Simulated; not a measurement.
**W2NS2 MXene bilayer (AA) in a perpendicular field**

Aim: how the W2NS2 MXene bilayer (AA) screens a field along its normal, and what the field does to its bands. A positive field points along +c.

Program: an electronic-structure code. Level of theory: plane-wave DFT, LDA, built-in PAW. Results are calculated unless marked as measured.

**1. The structure**

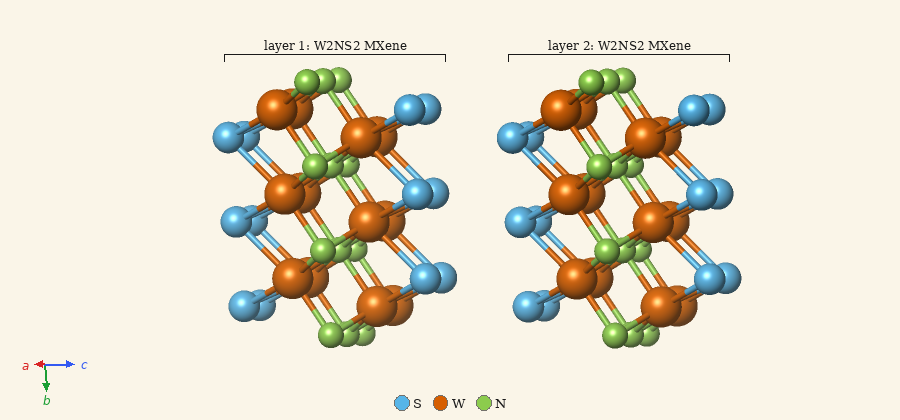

Start, viewed from the side, with the c axis across the page; sulfur blue, tungsten orange, nitrogen green. 2×3×1 cells are drawn. Some periodic images of atoms are drawn too.

The cell holds 10 atoms: 4 S, 4 W and 2 N. Its edges and angles: a = 3.054 Å, b = 3.054 Å, c = 60.954 Å, α = 90.0°, β = 90.0°, γ = 120.0°. Regions: layer 1: W2NS2 MXene, 5 atoms (2 S, 2 W and 1 N); layer 2: W2NS2 MXene, 5 atoms (2 S, 2 W and 1 N). Vacuum lies along c.

**2. Relaxation**

The starting cell is a guess, so the in-plane lattice and the atoms are relaxed first, with the slab cut off from its images along the normal.

Input file input.yaml:

```yaml
crystal:
  lattice:
    - [3.053908, 0.0, 0.0]
    - [-1.526954, 2.6447619088, 0.0]
    - [0.0, 0.0, 60.9544193926]
  atoms:
    - { symbol: S, position: [0.3333333333, 0.6666666667, 0.3773311309] }
    - { symbol: W, position: [0.6666666667, 0.3333333333, 0.4065925713], spin: 1.0 }
    - { symbol: "N", position: [0.0, 0.0, 0.4263612894] }
    - { symbol: W, position: [0.3333333333, 0.6666666667, 0.4461300075], spin: 1.0 }
    - { symbol: S, position: [0.6666666667, 0.3333333333, 0.475391448] }
    - { symbol: S, position: [0.3333333333, 0.6666666667, 0.524608552] }
    - { symbol: W, position: [0.6666666667, 0.3333333333, 0.5538699925], spin: 1.0 }
    - { symbol: "N", position: [0.0, 0.0, 0.5736387106] }
    - { symbol: W, position: [0.3333333333, 0.6666666667, 0.5934074287], spin: 1.0 }
    - { symbol: S, position: [0.6666666667, 0.3333333333, 0.6226688691] }
  periodic: [true, true, false]
magnetization:
  spin_polarized: true
kpoints:
  mp_grid: { grid: [12, 12, 1] }
hamiltonian:
  xc: lda
scf:
  occupations: { method: fermi_dirac, width: 0.05 }
  convergence: { dr2_threshold: 1.0e-09 }
relax:
  f_tol: 0.004
  max_steps: 90
  cell: {}
output:
  write_potential: true
  write_density: true
  volumetric_format: npy
```

Command:

```sh
$ dft run input.yaml --threads 4 --pin off --max-ram 6144MiB --backend cpu --events-out ev --progress --plain --runs-dir out
```

Numbers of over 12 decimals in the logs are rounded to 6 here.

Log:

```text
Warning: relax.cell: scf.convergence.dr2_threshold = 1e-9 eV is looser than the 1.60585031324e-10 eV advised for a relaxation that steers and ends on the stress (1e-10 eV for each atom of the cell: 10, times the square of relax.cell.stress_2d_tol = 0.05 N/m over 25.0 Å (the atoms' height at the walk's start and 5 Å past either face), 2.004e-2 GPa, over a crystal's default 0.05). What an SCF threshold leaves in a stress goes as its square root, and in the free energy as the threshold itself, and one threshold admits the most on a small cell: [figures from the program's tests cut] Set scf.convergence.dr2_threshold to 1.60585031324e-10 eV or tighter. [rest of the remark cut]
Engine: dft, x86_64-unknown-linux-gnu
Pseudopotentials: kind: paw
Pseudopotential: S, paw, valence charge 6, recommended cutoff 420 eV (normal), S.paw
Pseudopotential: W, paw, valence charge 14, recommended cutoff 420 eV (normal), W.paw
Pseudopotential: N, paw, valence charge 5, recommended cutoff 420 eV (normal), N.paw
Functional definition: SPW92
  exchange = slater_x
  correlation = pw_c
Crystal: 10 atoms, lattice volume = 492.320 Å³
Basis set: ecut = 420 eV, 9539 PW (Γ)
Bands: 57, of which v1, the nominal top of the filled ones, is band 45 counted from 1 (44 counted from 0)
Symmetry: 12 space group operations
Space group: P-3m1 (ITA 164), of the structure as read, at distance tolerance 7.9e-5 Å
Magnetic group: BNS 164.85 (UNI 1315), of the structure as read, at distance tolerance 7.9e-5 Å
k-points: 19 of 144
Non-local potential: S, projectors of the file, l = 0: 2, l = 1: 2, l = 2: 2
Non-local potential: W, projectors of the file, l = 0: 3, l = 1: 2, l = 2: 2, l = 3: 1
Non-local potential: N, projectors of the file, l = 0: 2, l = 1: 2, l = 2: 1
PAW form: soft (Blöchl's): semilocal exchange-correlation on the pseudo side does not see the compensation charge
PAW frozen core: S, regenerated for the run's functional, and the local potential with it (the file was generated under x = pbe(κ = 0.804, μ = 0.219515), c = pbe(β = 0.066725))
PAW frozen core: W, regenerated for the run's functional, and the local potential with it (the file was generated under x = pbe(κ = 0.804, μ = 0.219515), c = pbe(β = 0.066725))
PAW frozen core: N, regenerated for the run's functional, and the local potential with it (the file was generated under x = pbe(κ = 0.804, μ = 0.219515), c = pbe(β = 0.066725))
PAW one-centre angular grid: S, 110 points (default); XC on 64 Gauss nodes
PAW one-centre angular grid: W, 590 points (default); XC on 64 Gauss nodes
PAW one-centre angular grid: N, 110 points (default); XC on 64 Gauss nodes
Initial density: superposition of atomic densities (neutral atoms: chi_scale 0, normalization atom)
Starting moments: Σ|m| = 4 μB on 4 of 10 sites
Initial wavefunctions: pseudopotential atomic-orbital guess
Functional: x = slater, c = lda
SCF iter   1: F=—  HF=-44750.863381 eV  |F-HF|=—  |Δ(HF+E_count)|=         —  Δρ=2.72e-2 (↑2.72e-2 ↓2.19e-2)  dr2=1.44e1  dr2_m=2.12e-1  M=1.866 μB ∫|m|=2.088 μB  β_m=0.30  ethr=3.10e-3  ⟨swp⟩=13.1  Hψ=14894  notcnv=0  defer=5
Mixer restart at iter 1: flushing history
preconditioner: auto → LDOS  [metal: Δε(μ)=0.046 eV  Ē_g=9.212 eV  σ=0.050 eV  W_gap=0.22  n_scr=38 (ndim 8)  ℏωp=12.7 eV  f_vac=0.694  D(μ)=5.76/eV (n_scr^D=28)]
spin=Collinear: LDOS preconditioning applied to the charge; magnetization (m = ρ↑ − ρ↓) channel mixes plain (no charge-response kernel on spin).
SCF iter   2: F=—  HF=-44749.080652 eV  |F-HF|=—  |Δ(HF+E_count)|=    1.78e0  Δρ=1.98e-2 (↑1.98e-2 ↓1.60e-2)  dr2=7.82e0  dr2_m=1.31e-1  M=1.652 μB ∫|m|=1.848 μB  β_m=0.60  ethr=3.10e-3  ⟨swp⟩=3.6  Hψ=4611  notcnv=0  defer=108
SCF iter   3: F=—  HF=-44747.547413 eV  |F-HF|=—  |Δ(HF+E_count)|=    1.53e0  Δρ=3.65e-3 (↑3.65e-3 ↓3.51e-3)  dr2=3.24e-1  dr2_m=2.66e-2  M=0.848 μB ∫|m|=0.967 μB  β_m=0.59  ethr=3.10e-3  ⟨swp⟩=3.9  Hψ=4860  notcnv=0  defer=108
SCF iter   4: F=—  HF=-44747.610541 eV  |F-HF|=—  |Δ(HF+E_count)|=   6.31e-2  Δρ=2.23e-3 (↑1.81e-3 ↓2.23e-3)  dr2=3.04e-2  dr2_m=1.23e-2  M=0.567 μB ∫|m|=0.659 μB  β_m=0.79  ethr=3.60e-4  ⟨swp⟩=3.8  Hψ=5455  notcnv=0  defer=92
SCF iter   5: F=—  HF=-44747.673150 eV  |F-HF|=—  |Δ(HF+E_count)|=         —  Δρ=1.91e-3 (↑1.91e-3 ↓1.49e-3)  dr2=5.84e-3  dr2_m=1.17e-2  M=0.063 μB ∫|m|=0.100 μB  β_m=0.79  ethr=3.38e-5  ⟨swp⟩=3.3  Hψ=5514  notcnv=0  defer=88
SCF iter   6: F=—  HF=-44747.667609 eV  |F-HF|=—  |Δ(HF+E_count)|=   5.54e-3  Δρ=4.54e-4 (↑3.56e-4 ↓4.54e-4)  dr2=5.41e-4  dr2_m=6.92e-4  M=0.016 μB ∫|m|=0.031 μB  β_m=0.87  ethr=6.49e-6  ⟨swp⟩=3.2  Hψ=5261  notcnv=0  defer=88
SCF iter   7: F=—  HF=-44747.667498 eV  |F-HF|=—  |Δ(HF+E_count)|=   1.11e-4  Δρ=1.57e-4 (↑1.57e-4 ↓1.15e-4)  dr2=3.30e-4  dr2_m=4.07e-5  M=0.004 μB ∫|m|=0.009 μB  β_m=0.76  ethr=6.01e-7  ⟨swp⟩=3.3  Hψ=5035  notcnv=0  defer=88
SCF iter   8: F=—  HF=-44747.667411 eV  |F-HF|=—  |Δ(HF+E_count)|=   8.70e-5  Δρ=3.39e-5 (↑3.39e-5 ↓2.69e-5)  dr2=8.11e-6  dr2_m=2.95e-6  M=0.001 μB ∫|m|=0.003 μB  β_m=0.72  ethr=3.67e-7  ⟨swp⟩=3.5  Hψ=5122  notcnv=0  defer=88
SCF iter   9: F=—  HF=-44747.667411 eV  |F-HF|=—  |Δ(HF+E_count)|=   6.37e-7  Δρ=1.02e-5 (↑9.63e-6 ↓1.02e-5)  dr2=2.76e-7  dr2_m=3.79e-7  M=0.000 μB ∫|m|=0.001 μB  β_m=0.84  ethr=9.02e-9  ⟨swp⟩=3.5  Hψ=5236  notcnv=0  defer=88
SCF iter  10: F=—  HF=-44747.667412 eV  |F-HF|=—  |Δ(HF+E_count)|=   3.57e-7  Δρ=2.88e-6 (↑2.37e-6 ↓2.88e-6)  dr2=4.32e-8  dr2_m=2.05e-8  M=-0.000 μB ∫|m|=0.000 μB  β_m=0.79  ethr=3.07e-10  ⟨swp⟩=3.9  Hψ=5662  notcnv=0  defer=88
SCF iter  11: F=—  HF=-44747.667412 eV  |F-HF|=—  |Δ(HF+E_count)|=   1.29e-8  Δρ=8.25e-7 (↑7.64e-7 ↓8.25e-7)  dr2=4.61e-9  dr2_m=1.83e-9  M=-0.000 μB ∫|m|=0.000 μB  β_m=0.84  ethr=4.81e-11  ⟨swp⟩=3.3  Hψ=5032  notcnv=0  defer=88
SCF iter  12: F=—  HF=-44747.667412 eV  |F-HF|=—  |Δ(HF+E_count)|=  7.13e-10  Δρ=2.77e-7 (↑2.77e-7 ↓1.94e-7)  dr2=9.28e-10  dr2_m=1.48e-10  M=-0.000 μB ∫|m|=0.000 μB  β_m=0.77  ethr=5.12e-12  ⟨swp⟩=3.5  Hψ=5336  notcnv=0  defer=88
iter 13 did not close the SCF: its close was put off for the exchange–correlation potential of the local minority spin (scf_convergence_deferred on its scf_iter line)
SCF iter  13: F=-44747.667412 eV  HF=-44747.667412 eV  |F-HF|=6.48e-10  |Δ(HF+E_count)|=  6.55e-11  Δρ=6.51e-8 (↑6.24e-8 ↓6.51e-8)  dr2=3.66e-11  dr2_m=1.46e-11  M=-0.000 μB ∫|m|=0.000 μB  β_m=0.84  ethr=1.03e-12  ⟨swp⟩=9.9  Hψ=19178  notcnv=0
[...]
relax step  11: F+E_penalty+E_count = -44748.95739029 eV  Δ(F+E_penalty+E_count) = -1.793e-4 eV  max|allowed force component| = 2.853e-4 eV/Å  Δτ_max = 0.0029 Å  P = -0.000 N/m  Ω = 464.318 Å³  energy of the carried Pulay correction = +1.444e-4 eV  fix = [c, alpha, beta]  reactions: c -0.000 N/m  (7 SCF iters, accepted)
iter 1 solved again at ethr=3.56e-7 eV; its pass at ethr=3.10e-3 eV (dr2=3.20e-4 eV) is discarded
SCF iter   1: F=—  HF=-44748.956872 eV  |F-HF|=—  |Δ(HF+E_count)|=         —  Δρ=1.13e-6 (↑1.12e-6 ↓1.13e-6)  dr2=7.60e-9  dr2_m=2.35e-12  M=0.000 μB ∫|m|=0.000 μB  β_m=0.65  ethr=3.56e-7  ⟨swp⟩=7.5  Hψ=27437  notcnv=0
eigensolver tolerance schedule: the retry pair's looser diagonalisation over-reported the residual by 42134.19 of it (diagonalisation noise at an unbounded share of the residual, at the tolerance the schedule requests for it); recorded, not acted on — ethr = c·dr2/N_el stays at c = 1.0e-1
preconditioner: auto → LDOS  [metal: Δε(μ)=0.005 eV  Ē_g=8.860 eV  σ=0.050 eV  W_gap=0.02  n_scr=34 (ndim 8)  ℏωp=13.1 eV  f_vac=0.692  D(μ)=4.93/eV (n_scr^D=26)]
spin=Collinear: LDOS preconditioning applied to the charge; magnetization (m = ρ↑ − ρ↓) channel mixes plain (no charge-response kernel on spin).
SCF iter   2: F=—  HF=-44748.957242 eV  |F-HF|=—  |Δ(HF+E_count)|=   3.70e-4  Δρ=6.15e-7 (↑6.15e-7 ↓6.11e-7)  dr2=4.74e-9  dr2_m=4.89e-13  M=0.000 μB ∫|m|=0.000 μB  β_m=0.39  ethr=8.44e-12  ⟨swp⟩=8.6  Hψ=12315  notcnv=0
SCF iter   3: F=—  HF=-44748.957242 eV  |F-HF|=—  |Δ(HF+E_count)|=   1.02e-9  Δρ=4.31e-7 (↑4.31e-7 ↓4.27e-7)  dr2=1.11e-9  dr2_m=4.63e-13  M=0.000 μB ∫|m|=0.000 μB  β_m=0.69  ethr=5.26e-12  ⟨swp⟩=3.1  Hψ=3963  notcnv=0
SCF iter   4: F=-44748.957242 eV  HF=-44748.957242 eV  |F-HF|=2.76e-10  |Δ(HF+E_count)|=  4.66e-10  Δρ=1.46e-7 (↑1.45e-7 ↓1.46e-7)  dr2=1.75e-10  dr2_m=2.33e-14  M=0.000 μB ∫|m|=0.000 μB  ethr=1.11e-12  ⟨swp⟩=16.9  Hψ=22033  notcnv=0
the starting moments were not kept: the SCF closed with an absolute magnetisation of 2.7e-7 μB, where they sum to 4 μB in size (4 sites). That is at most 0.1 of that sum. Measured as dr2_m measures the in/out step, that magnetisation stands 3.3e-15 eV from none, at or under the dr2_threshold of 1.0e-9 eV: it is no larger than a step whose dr2_m would equal this threshold.
SCF 12 converged in 4 iterations: F = -44748.957242 eV  dr2 = 1.75e-10
relax step  12: F+E_penalty+E_count = -44748.95724162 eV  Δ(F+E_penalty+E_count) = +1.487e-4 eV  max|allowed force component| = 2.875e-4 eV/Å  Δτ_max = 0.0000 Å  P = -0.002 N/m  Ω = 464.318 Å³  fix = [c, alpha, beta]  reactions: c -0.000 N/m  stress off target by 2.24e-3 N/m on what of the cell is left free  SCF on the basis re-selected at this cell (its energy is not comparable with the rows above)  (4 SCF iters)
basis re-selected at this cell: Δ(F+E_penalty+E_count) = +1.487e-4 eV, ΔP = -0.002 N/m vs the last step (what re-selecting the basis moved, of the pressure what is left beyond the Pulay correction that the steps carried, after the strain that the cell walked since its last selection, with what the two solves' SCF thresholds leave and, on support functions, any second-order correction that the steps lacked; it is no m [...]
WARN: The output density's exchange-correlation potential varies sharply where the density is thin. Do not read a vacuum level from v_tot or v_xc, or from such a field of the output density. On a cell that repeats whose density bears no net charge and no dipole along the vacuum's axis use v_es (v_loc + v_h of the components); under efield.dipole_correction with no amplitude use v_es + v_field, which holds any externa [...]
SCF converged after 4 iterations
Magnetization: 0.0000 μB (45.0000 up, 45.0000 down)
Absolute magnetization: 0.0000 μB (∫|ρ↑−ρ↓|, with the PAW one-centre terms)
Spin contamination: 0.0000 ħ² per cell (⟨S²⟩ above its minimum at these occupations)
Per-site moments (μB) at R_I (Å): [(-1.7862262534768963e-8, 0.979261), (3.209700507516944e-8, 0.910503), (1.0119727032864102e-8, 0.907816), (2.0608497227158905e-8, 0.907816), (-7.69954139859208e-9, 0.979911), (-7.699541340655992e-9, 0.979911), (2.0608497186779865e-8, 0.907816), (1.0119727026636287e-8, 0.907816), (3.2097005065299336e-8, 0.910503), (-1.7862262563590238e-8, 0.979261)]
Free energy (F): -44748.957242 eV
Harris-Foulkes:  -44748.957242 eV  (|F-HF|=2.76e-10)
Internal energy: -44748.916611 eV  (E = F + TS)
E sigma→0 (E₀):  -44748.936926 eV
Entropy (-TS):   -0.040630 eV (-4.063 meV/atom)
Fermi energy:    -5.203209 eV
--- Per-component energies (eV) ---
  E_band       = -2386.536641
  E_kinetic    = 2514.973577
  E_local      = -922376.740658  (includes V_loc(G=0)·N_el)
  E_nonlocal   = 238.632488
  E_hartree    = 459644.715559
  E_xc         = -1571.551219
  E_vxc        = -1468.252556  (∫ρ·V_xc dr)
  E_paw        = -35750.996870  (= ΣΔE_a)
  E_vpaw       = -584.580604  (= ΣTr[D̂ρ^β])
  E_aug_tail   = -0.000069  (compensation charges beyond the density's cutoff)
  E_ewald      = 452550.145091
  E_core_change = 1.905490  (= ΣΔE_core)
  E_smearing   = -0.040630  (= −TS)
  E_closure    = -0.000000  (closes the sum)
  Σ components = -44748.957242   (vs F -44748.957242, Δ=0.00e0)
--- Forces (eV/Å), atoms counted from 1 ---
  atom   1  S     -0.00000000    -0.00000000    -0.00028472
  atom   2  W      0.00000000     0.00000000     0.00002671
  atom   3  N      0.00000000     0.00000000    -0.00007248
  atom   4  W     -0.00000000    -0.00000000    -0.00028754
  atom   5  S      0.00000000     0.00000000    -0.00018803
  atom   6  S     -0.00000000    -0.00000000     0.00018803
  atom   7  W      0.00000000     0.00000000     0.00028754
  atom   8  N     -0.00000000    -0.00000000     0.00007248
  atom   9  W     -0.00000000    -0.00000000    -0.00002671
  atom  10  S      0.00000000     0.00000000     0.00028472
  max |Σ_I F_I| component: 4.63e-17 eV/Å
--- 2D stress c σ (N/m, compression-positive) ---
       -0.002236       0.000000      -0.000000
        0.000000      -0.002236       0.000000
       -0.000000       0.000000      -0.000000
  P = ½ c Tr σ = -0.0022 N/m
--- Band table (eV; the first three rows and the last of 38) ---
  k-point 0 ↑: bands = [... 41 lower, -5.9875, -5.8854, -5.8854, -5.8744, -5.8744, -5.8438, -5.5912, -5.0549, ... 8 higher]
  k-point 1 ↑: bands = [... 41 lower, -6.7370, -5.7073, -5.5767, -5.5074, -5.4074, -5.2008, -5.1740, -5.0759, ... 8 higher]
  k-point 2 ↑: bands = [... 41 lower, -7.0189, -6.3731, -6.1103, -5.4752, -5.3810, -5.3235, -5.3042, -4.4917, ... 8 higher]
  k-point 18 ↓: bands = [... 41 lower, -5.3854, -4.9734, -4.9734, -4.9146, -4.9146, -4.4944, -4.1887, -3.4987, ... 8 higher]
  the weakly bound empty levels are not read free of the cell's end (no_gap_told)
--- Relaxed structure (10 steps of the walk, 9 accepted, 2 SCFs on fresh bases) ---
  F+E_penalty+E_count = -44748.95724162 eV   max|allowed force component| = 2.875e-4 eV/Å   (the final SCF, on the basis selected at the relaxed cell)
  cell:  # Å, volume = 464.3176 Å³
    - [2.965785, 0.0, 0]
    - [-1.482893, 2.568445, 0]
    - [0, 0, 60.9544193926]
  atoms:
    - { symbol: S, position: [0.333333, 0.666667, 0.375552] }
    - { symbol: W, position: [0.666667, 0.333333, 0.402529] }
    - { symbol: N, position: [-2.5115126161887695e-18, 0, 0.425380] }
    - { symbol: W, position: [0.333333, 0.666667, 0.448061] }
    - { symbol: S, position: [0.666667, 0.333333, 0.475075] }
    - { symbol: S, position: [0.333333, 0.666667, 0.524925] }
    - { symbol: W, position: [0.666667, 0.333333, 0.551939] }
    - { symbol: N, position: [2.5115126161887664e-18, 0, 0.574620] }
    - { symbol: W, position: [0.333333, 0.666667, 0.597471] }
    - { symbol: S, position: [0.666667, 0.333333, 0.624448] }
```

It took 3.5 min on 4 threads of Intel Xeon Platinum 8488C (Sapphire Rapids), shared host; peak memory 1.5 GiB; 13 min of CPU time.

The steps of the relaxation:

| step | energy less that of the first step (eV) | largest force component (eV/Å) | volume (Å³) |
| --- | --- | --- | --- |
| 1 | 0.0000 | 3.0263 | 492.32 |
| 2 | -0.9517 | 0.8502 | 489.97 |
| 3 | -1.1940 | 0.2013 | 485.31 |
| 4 | -1.1675 | 0.7540 | 455.36 |
| 5 | -1.2810 | 0.1298 | 470.94 |
| 6 | -1.2960 | 0.0558 | 465.56 |
| 7 | -1.2976 | 0.0180 | 464.70 |
| 8 | -1.2977 | 0.0078 | 464.67 |
| 9 | -1.2976 | 0.0007 | 464.69 |
| 10* | -1.2898 | 0.0008 | 464.69 |
| 11 | -1.2900 | 0.0003 | 464.32 |
| 12* | -1.2898 | 0.0003 | 464.32 |

Relaxation steps marked * repeat the geometry before them on a plane-wave basis chosen anew for their cell, so energy and pressure can jump there. Relaxation step 4 was tried and not accepted.

Forces are held to the 12 operations that the run works with; a distortion that breaks them can't arise in this run.

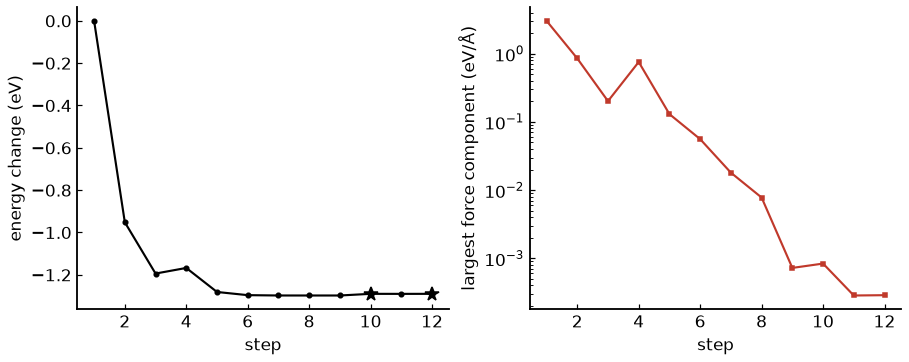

Energy and largest force along the relaxation. Stars mark steps on a basis chosen anew.

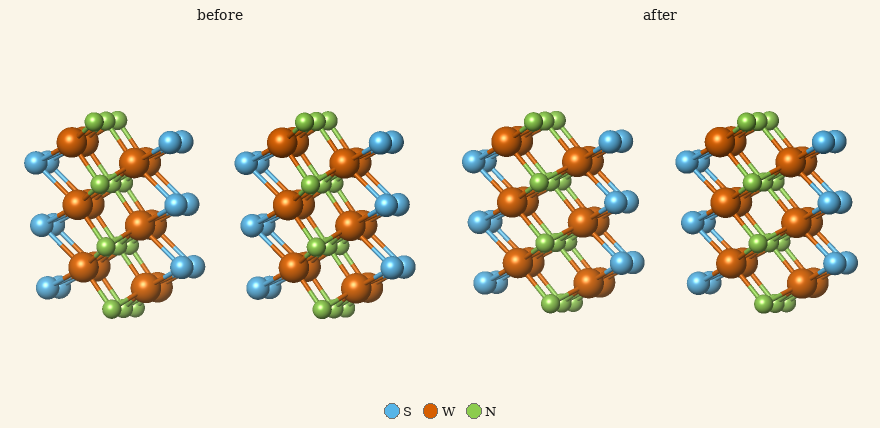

Before and after, at one scale.

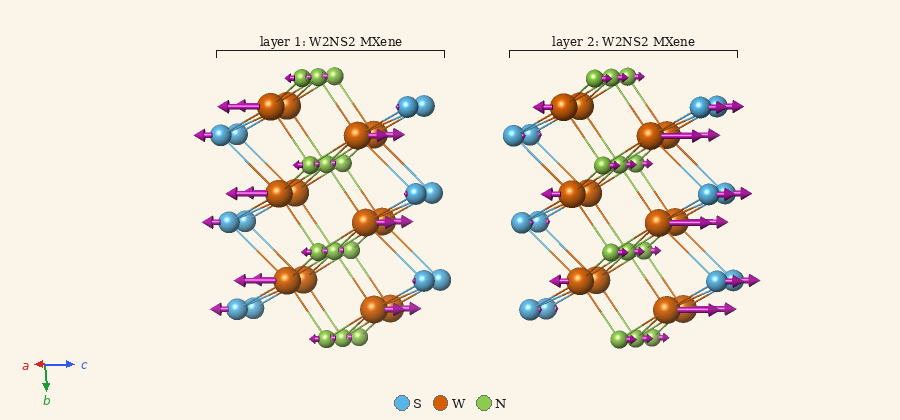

Displacements in the relaxation, exaggerated, measured against the changing cell; the longest in the cell stands for 0.25 Å. 2×3×1 cells are drawn. Some periodic images of atoms are drawn too.

| cell as run | before | after | change |
| --- | --- | --- | --- |
| a (Å) | 3.054 | 2.966 | -2.9 % |
| b (Å) | 3.054 | 2.966 | -2.9 % |

The atoms that moved most (Å, along periodic axes as changes of fractional coordinates times the final cell, across vacuum about the mean position):

| atom | dx | dy | dz | length |
| --- | --- | --- | --- | --- |
| W2 | 0.000 | 0.000 | -0.248 | 0.248 |
| W9 | 0.000 | 0.000 | 0.248 | 0.248 |
| W7 | 0.000 | 0.000 | -0.118 | 0.118 |
| W4 | 0.000 | 0.000 | 0.118 | 0.118 |
| S1 | 0.000 | 0.000 | -0.108 | 0.108 |
| S10 | 0.000 | 0.000 | 0.108 | 0.108 |
| N8 | 0.000 | 0.000 | 0.060 | 0.060 |
| N3 | 0.000 | 0.000 | -0.060 | 0.060 |

This step gave:

| Property | Result |
| --- | --- |
| energy at zero smearing | -44748.9369 eV |

The lattice constant a goes from 3.054 to 2.966 Å.

(Continued in part 2 of 3.)

[Logs are printed without paths, hosts, clocks, repeated set-up lines and the standing remarks that a program may print on its own settings, such as how far it seeks lower states.]

[Hosts, paths, dates, database ids (printed as entryN), source tags and the programs' standing remarks are cut or masked in the printed files.]

[Maps of the electrostatic potential energy from the program leave out the sawtooth potential of an applied field or a dipole correction, so their vacuum need not be flat; planar profiles and work functions include it.]
